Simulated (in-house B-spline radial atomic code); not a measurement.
Theory: scalar-relativistic (spin-free one-electron X2C) CAM-B3LYP, spin-polarised, spherical fractional occupations, Fermi nucleus, basis-set limit (computed with an in-house B-spline radial code). The occupation of the 6p shell is varied from Fr⁴⁺ ([Xe] 4f14 5d10 6s2 6p3 (high spin)) to Fr³⁺ ([Xe] 4f14 5d10 6s2 6p4 (high spin)), with spherical fractional occupations. Wanted, and plotted below: the total energy less the straight line between the end points, and the eigenvalue of 6p↓ (the dashed line is minus the energy to take the whole electron out).

The curve is convex (below the straight line), with the largest deviation among the points computed, −1.03 eV, at 0.5. The end points differ by 39.4 eV, the energy to take the electron out. The eigenvalue, which is the slope of the energy (Janak's theorem), moves from −42.9 eV at 0.08 to −35.3 eV at 1; for a straight line it would stay constant, and a parabola would sag by an eighth of this change, scaled to a whole electron, 1.03 eV. Convexity is the mark of the delocalisation error, which puts fractional charges too low; for p, d and f shells the spherical spreading of the fraction adds to it. Exact exchange at spherical fractional occupations leaves self-interaction in partly filled shells, which adds to the curvature.

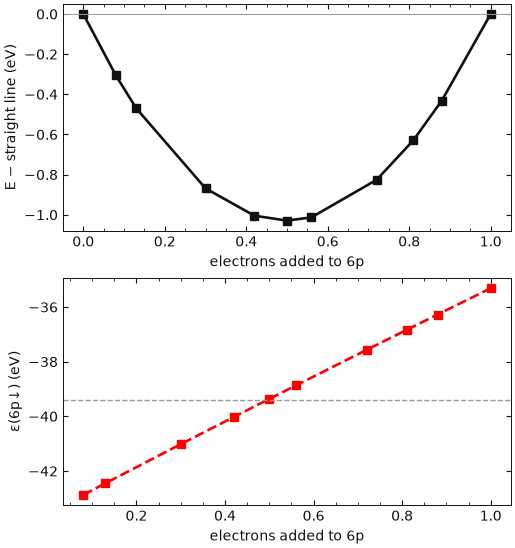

Timing: 11 timed runs behind this needed 2.3 to 2.6 s of wall time each (median 2.5 s), on one thread (processor not recorded).
